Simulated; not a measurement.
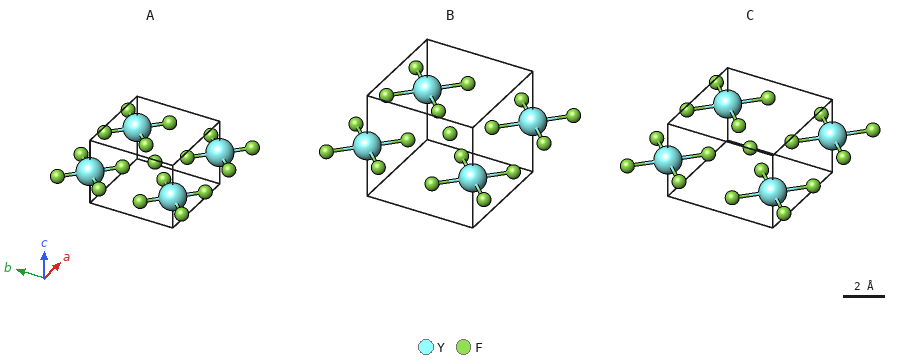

3 geometries from one relaxation of a crystal of YF₅ (a generated structure, set up in P4/mmm) (coarse preliminary run), in shuffled order. Style: ball-and-stick. Shown: the cell of the calculation, from a free direction.

Method: DFT PBE, scalar-relativistic, plane waves, PAW. Set-up: plane-wave cutoff 420 eV; k-point mesh 4 × 4 × 6; occupations gaussian; smearing width 0.1 eV; collinear spin; cell and atoms relaxed; force threshold 0.04 eV/Å; at most 70 steps.

### Order the frames from highest to lowest energy.

A, C, B. They are steps 0, 15, 34, at +2736 meV per atom, +81.1 meV per atom relative to the last. The largest moves relative to the cell, 0.043 Å, are those of F atoms. Y stays in place. The volume changes by +161.5 %, with a = b 4.670 → 5.961 Å (+27.6 %), c 3.621 → 5.813 Å (+60.5 %). Near-neighbour distances that change, for instance: F–Y 1.657 → 2.073 Å. The space group stays P4/mmm (No. 123). The energy falls by 2736 meV per atom in 25 accepted moves (34 points after the start). Largest force component: 7.4 eV/Å at the start, 0.0034 eV/Å at the end. The pressure goes from 115.02 to 0.12 GPa. The line search rejected the trial step at point 5 of the run. At 8 points the geometry stayed and the basis and grid were re-selected for the new cell (energy shift of 213 meV per atom at most each time). The run may lie on a higher electronic state than the lowest, so the end point isn't shown to be the ground-state structure. The run took 18 min on 1 thread of Intel(R) Xeon(R) Processor @ 2.50GHz (Skylake/Cascade Lake), on a shared host, peak memory 0.63 GiB.

Limits of the set-up: layers or molecules are held without a dispersion correction, so their spacing is unreliable.
